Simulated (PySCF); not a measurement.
# H2O: NMR shifts at several levels of theory, part 2 of 2

PySCF 2.14.0. Atoms count from 0.

## (8) Shielding tensors: BP86/3-21G

What the job is given:

```
{"job": {"kind": "nmr", "xc": "BP86", "basis": "3-21G", "pop": false}, "charge": 0, "multiplicity": 1}
O      0.004291     0.378521    -0.002555
H     -0.768585    -0.189524    -0.011120
H      0.775774    -0.191535     0.001121
```

Method: GIAO BP86/3-21G NMR shielding, non-relativistic, gas phase.

Standard output:

```text
coarse grid: 2328 points
cycle   1  E = -75.8632067722  dE =  4.579e-02  |g| = 7.357e-01  |ddm| = 1.223e+00
cycle   2  E = -75.7431853436  dE =  1.200e-01  |g| = 1.086e+00  |ddm| = 1.271e+00
cycle   3  E = -75.9562707421  dE = -2.131e-01  |g| = 2.401e-02  |ddm| = 8.581e-01
cycle   4  E = -75.9564080773  dE = -1.373e-04  |g| = 3.345e-03  |ddm| = 2.959e-02
cycle   5  E = -75.9564100954  dE = -2.018e-06  |g| = 1.696e-04  |ddm| = 2.060e-03
final grid: 21952 points
cycle   6  E = -75.9713739672  dE = -6.865e-06  |g| = 2.688e-03  |ddm| = 5.862e-03
cycle   7  E = -75.9713723714  dE =  1.596e-06  |g| = 4.259e-03  |ddm| = 4.605e-03
cycle   8  E = -75.9713753727  dE = -3.001e-06  |g| = 1.077e-04  |ddm| = 2.538e-03
cycle   9  E = -75.9713753756  dE = -2.950e-09  |g| = 2.882e-06  |ddm| = 1.154e-04
cycle  10  E = -75.9713753756  dE = -2.302e-12  |g| = 7.313e-08  |ddm| = 3.473e-06
converged SCF energy = -75.9713753756

GIAO shielding tensors (ppm)
atom      isotropic    diamagn.    paramagn.     s11        s22        s33       span
  0 O      326.500     384.534     -58.034    308.399    329.900    341.200     32.801
  1 H       33.220      30.291       2.929     26.847     28.776     44.036     17.190
  2 H       33.219      30.289       2.930     26.846     28.776     44.035     17.189
```

It took 0.1 s on 1 thread, shared host.

This run: δ O0 0.0, H1 -0.05 ppm (means over like atoms).

## (9) Nuclear shieldings: OPBE/3-21G

What the job is given:

```
{"job": {"kind": "nmr", "xc": "OPBE", "basis": "3-21G", "pop": false}, "charge": 0, "multiplicity": 1}
O      0.004291     0.378521    -0.002555
H     -0.768585    -0.189524    -0.011120
H      0.775774    -0.191535     0.001121
```

Level: GIAO OPBE/3-21G NMR shielding, non-relativistic, gas phase.

Standard output:

```text
coarse grid: 2328 points
cycle   1  E = -75.8476028570  dE =  2.398e-02  |g| = 6.722e-01  |ddm| = 1.227e+00
cycle   2  E = -75.7565022230  dE =  9.110e-02  |g| = 9.580e-01  |ddm| = 1.200e+00
cycle   3  E = -75.9284926874  dE = -1.720e-01  |g| = 1.996e-02  |ddm| = 7.978e-01
cycle   4  E = -75.9285902927  dE = -9.761e-05  |g| = 2.688e-03  |ddm| = 2.489e-02
cycle   5  E = -75.9285917394  dE = -1.447e-06  |g| = 1.264e-04  |ddm| = 2.106e-03
final grid: 21952 points
cycle   6  E = -75.9357963994  dE = -1.055e-05  |g| = 6.179e-03  |ddm| = 9.346e-03
cycle   7  E = -75.9357906477  dE =  5.752e-06  |g| = 8.319e-03  |ddm| = 8.400e-03
cycle   8  E = -75.9358022372  dE = -1.159e-05  |g| = 3.329e-04  |ddm| = 5.450e-03
cycle   9  E = -75.9358022616  dE = -2.442e-08  |g| = 1.940e-06  |ddm| = 3.022e-04
cycle  10  E = -75.9358022616  dE = -8.527e-13  |g| = 8.807e-08  |ddm| = 2.192e-06
converged SCF energy = -75.9358022616

GIAO shielding tensors (ppm)
atom      isotropic    diamagn.    paramagn.     s11        s22        s33       span
  0 O      326.702     385.125     -58.423    308.170    330.604    341.334     33.164
  1 H       33.207      30.233       2.973     26.785     28.673     44.162     17.377
  2 H       33.206      30.231       2.974     26.784     28.673     44.160     17.377
```

Wall time 0.1 s (1 thread, shared host).

Key values: δ O0 0.0, H1 0.03 ppm (means over like atoms).

## (10) Nuclear shieldings: KT2/3-21G

What the job is given:

```
{"job": {"kind": "nmr", "xc": "KT2", "basis": "3-21G", "pop": false}, "charge": 0, "multiplicity": 1}
O      0.004291     0.378521    -0.002555
H     -0.768585    -0.189524    -0.011120
H      0.775774    -0.191535     0.001121
```

Method: GIAO KT2/3-21G NMR shielding, non-relativistic, gas phase.

Standard output:

```text
coarse grid: 2328 points
cycle   1  E = -76.8958616677  dE =  4.993e-02  |g| = 7.458e-01  |ddm| = 1.224e+00
cycle   2  E = -76.7867439538  dE =  1.091e-01  |g| = 1.051e+00  |ddm| = 1.325e+00
cycle   3  E = -76.9952038017  dE = -2.085e-01  |g| = 1.906e-02  |ddm| = 8.919e-01
cycle   4  E = -76.9953094169  dE = -1.056e-04  |g| = 3.955e-03  |ddm| = 3.018e-02
cycle   5  E = -76.9953125170  dE = -3.100e-06  |g| = 1.134e-04  |ddm| = 3.218e-03
final grid: 21952 points
cycle   6  E = -76.9976526163  dE = -6.896e-06  |g| = 6.419e-03  |ddm| = 8.457e-03
cycle   7  E = -76.9976458249  dE =  6.791e-06  |g| = 8.877e-03  |ddm| = 9.058e-03
cycle   8  E = -76.9976590387  dE = -1.321e-05  |g| = 2.208e-04  |ddm| = 5.757e-03
cycle   9  E = -76.9976590493  dE = -1.059e-08  |g| = 3.260e-06  |ddm| = 2.054e-04
cycle  10  E = -76.9976590493  dE = -2.927e-12  |g| = 1.286e-07  |ddm| = 4.350e-06
converged SCF energy = -76.9976590493

GIAO shielding tensors (ppm)
atom      isotropic    diamagn.    paramagn.     s11        s22        s33       span
  0 O      322.964     385.304     -62.341    306.340    328.039    334.512     28.171
  1 H       33.299      30.216       3.083     26.976     29.049     43.871     16.895
  2 H       33.298      30.215       3.083     26.975     29.049     43.869     16.894
```

Run time: 0.2 s. Hardware: 1 thread, shared host.

Key values: δ O0 0.0, H1 -0.09 ppm (means over like atoms).

## (11) NMR shieldings: KT3/3-21G

What the job is given:

```
{"job": {"kind": "nmr", "xc": "KT3", "basis": "3-21G", "pop": false}, "charge": 0, "multiplicity": 1}
O      0.004291     0.378521    -0.002555
H     -0.768585    -0.189524    -0.011120
H      0.775774    -0.191535     0.001121
```

With the program's defaults for keys left out, this is: GIAO KT3/3-21G NMR shielding, non-relativistic, gas phase.

Standard output:

```text
coarse grid: 2328 points
cycle   1  E = -76.8294950057  dE =  4.441e-02  |g| = 7.367e-01  |ddm| = 1.231e+00
cycle   2  E = -76.7117588371  dE =  1.177e-01  |g| = 1.054e+00  |ddm| = 1.401e+00
cycle   3  E = -76.9276642116  dE = -2.159e-01  |g| = 2.281e-02  |ddm| = 9.674e-01
cycle   4  E = -76.9278037781  dE = -1.396e-04  |g| = 3.856e-03  |ddm| = 3.272e-02
cycle   5  E = -76.9278070917  dE = -3.314e-06  |g| = 5.469e-05  |ddm| = 3.889e-03
final grid: 21952 points
cycle   6  E = -76.9290332747  dE = -8.945e-06  |g| = 8.114e-03  |ddm| = 1.006e-02
cycle   7  E = -76.9290223169  dE =  1.096e-05  |g| = 1.116e-02  |ddm| = 1.173e-02
cycle   8  E = -76.9290436363  dE = -2.132e-05  |g| = 3.213e-04  |ddm| = 7.586e-03
cycle   9  E = -76.9290436593  dE = -2.301e-08  |g| = 2.837e-06  |ddm| = 3.169e-04
cycle  10  E = -76.9290436593  dE = -2.132e-12  |g| = 1.821e-07  |ddm| = 3.689e-06
converged SCF energy = -76.9290436593

GIAO shielding tensors (ppm)
atom      isotropic    diamagn.    paramagn.     s11        s22        s33       span
  0 O      319.417     385.191     -65.775    302.706    324.621    330.923     28.218
  1 H       33.432      30.293       3.139     27.142     29.310     43.845     16.703
  2 H       33.431      30.292       3.140     27.141     29.309     43.843     16.702
```

Wall time 0.2 s (1 thread, shared host).

This run: δ O0 0.0, H1 -0.03 ppm (means over like atoms).

## (12) Nuclear shieldings: B97-D/3-21G

What the job is given:

```
{"job": {"kind": "nmr", "xc": "B97-D", "basis": "3-21G", "pop": false}, "charge": 0, "multiplicity": 1}
O      0.004291     0.378521    -0.002555
H     -0.768585    -0.189524    -0.011120
H      0.775774    -0.191535     0.001121
```

Level: GIAO B97-D/3-21G NMR shielding, non-relativistic, gas phase.

Standard output:

```text
coarse grid: 2328 points
cycle   1  E = -75.8259600789  dE =  4.345e-02  |g| = 7.393e-01  |ddm| = 1.227e+00
cycle   2  E = -75.7072542858  dE =  1.187e-01  |g| = 1.075e+00  |ddm| = 1.313e+00
cycle   3  E = -75.9216918771  dE = -2.144e-01  |g| = 2.104e-02  |ddm| = 8.907e-01
cycle   4  E = -75.9218017417  dE = -1.099e-04  |g| = 3.052e-03  |ddm| = 2.718e-02
cycle   5  E = -75.9218036515  dE = -1.910e-06  |g| = 6.127e-05  |ddm| = 2.586e-03
final grid: 21952 points
cycle   6  E = -75.9329853343  dE = -4.069e-06  |g| = 4.261e-04  |ddm| = 3.704e-03
cycle   7  E = -75.9329853610  dE = -2.666e-08  |g| = 4.086e-04  |ddm| = 8.816e-04
cycle   8  E = -75.9329853909  dE = -3.000e-08  |g| = 1.362e-04  |ddm| = 3.719e-04
cycle   9  E = -75.9329853937  dE = -2.717e-09  |g| = 1.751e-06  |ddm| = 6.836e-05
cycle  10  E = -75.9329853937  dE = -7.674e-13  |g| = 4.913e-08  |ddm| = 1.980e-06
converged SCF energy = -75.9329853937

GIAO shielding tensors (ppm)
atom      isotropic    diamagn.    paramagn.     s11        s22        s33       span
  0 O      324.412     384.905     -60.493    306.091    327.353    339.793     33.702
  1 H       33.240      30.293       2.947     26.883     28.865     43.971     17.088
  2 H       33.239      30.291       2.948     26.883     28.864     43.969     17.087
```

Wall time 0.2 s (1 thread, shared host).

In short: δ O0 0.0, H1 0.11 ppm (means over like atoms).

## (13) Nuclear shieldings: B3LYP/3-21G

What the job is given:

```
{"job": {"kind": "nmr", "xc": "B3LYP", "basis": "3-21G", "pop": false}, "charge": 0, "multiplicity": 1}
O      0.004291     0.378521    -0.002555
H     -0.768585    -0.189524    -0.011120
H      0.775774    -0.191535     0.001121
```

With the program's defaults for keys left out, this is: GIAO B3LYP/3-21G NMR shielding, non-relativistic, gas phase.

Standard output:

```text
coarse grid: 2328 points
cycle   1  E = -75.8776122448  dE =  5.182e-03  |g| = 6.813e-01  |ddm| = 1.209e+00
cycle   2  E = -75.8407347793  dE =  3.688e-02  |g| = 8.360e-01  |ddm| = 9.794e-01
cycle   3  E = -75.9586319987  dE = -1.179e-01  |g| = 6.014e-03  |ddm| = 5.520e-01
cycle   4  E = -75.9586416009  dE = -9.602e-06  |g| = 9.396e-04  |ddm| = 7.435e-03
final grid: 21952 points
cycle   5  E = -75.9717387218  dE = -6.318e-06  |g| = 2.272e-03  |ddm| = 4.752e-03
cycle   6  E = -75.9717383021  dE =  4.197e-07  |g| = 2.862e-03  |ddm| = 3.030e-03
cycle   7  E = -75.9717395982  dE = -1.296e-06  |g| = 3.382e-05  |ddm| = 1.582e-03
cycle   8  E = -75.9717395984  dE = -2.399e-10  |g| = 2.905e-06  |ddm| = 2.315e-05
converged SCF energy = -75.9717395984

GIAO shielding tensors (ppm)
atom      isotropic    diamagn.    paramagn.     s11        s22        s33       span
  0 O      327.785     384.779     -56.993    310.641    330.099    342.615     31.974
  1 H       33.153      30.246       2.906     26.753     28.658     44.048     17.295
  2 H       33.152      30.245       2.907     26.752     28.658     44.046     17.294
```

It took 0.1 s on 1 thread, shared host.

In short: δ O0 0.0, H1 0.19 ppm (means over like atoms).

## (14) Run by run: NMR shifts

Isotropic shieldings (ppm), means over like atoms, with basis size and wall time:

| run | H1 | O0 | functions | time |
| --- | --- | --- | --- | --- |
| X3LYP/pcJ-1 | 31.04 | 338.6 | 47 | 0.4 s |
| PW91/pcJ-1 | 31.25 | 338.3 | 47 | 0.4 s |
| HF/3-21G | 32.72 | 340.7 | 13 | 0.1 s |
| LDA/3-21G | 32.74 | 335.2 | 13 | 0.1 s |
| PBE/3-21G | 33.24 | 326.2 | 13 | 0.1 s |
| BLYP/3-21G | 33.38 | 321.9 | 13 | 0.1 s |
| BP86/3-21G | 33.22 | 326.5 | 13 | 0.1 s |
| OPBE/3-21G | 33.21 | 326.7 | 13 | 0.1 s |
| KT2/3-21G | 33.30 | 323.0 | 13 | 0.2 s |
| KT3/3-21G | 33.43 | 319.4 | 13 | 0.2 s |
| B97-D/3-21G | 33.24 | 324.4 | 13 | 0.2 s |
| B3LYP/3-21G | 33.15 | 327.8 | 13 | 0.1 s |

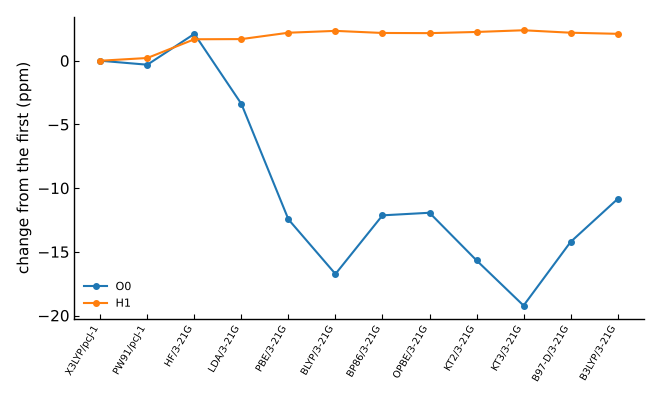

How the tabulated atoms move from run to run.

## (15) Summary of results

What follows sums up all 2 parts.

```
                                                            quantity               value
¹H shifts against TMS (X3LYP/pcJ-1, means over atoms taken as alike)            0.90 ppm
                                       shieldings of O (X3LYP/pcJ-1)        O0 338.6 ppm
                                        range of the shielding of O0  319.4 to 340.7 ppm
```

What this shows: Single values in the summary come from the first run of each kind that ended normally (X3LYP/pcJ-1), which need not be the best level. At X3LYP/pcJ-1: The widest tensor belongs to O0: span 40 ppm, with a paramagnetic part of -49 ppm. In ppm, O0 moves most: its shielding spreads over 21.3 ppm, from 319.4 (KT3/3-21G) to 340.7 (HF/3-21G).
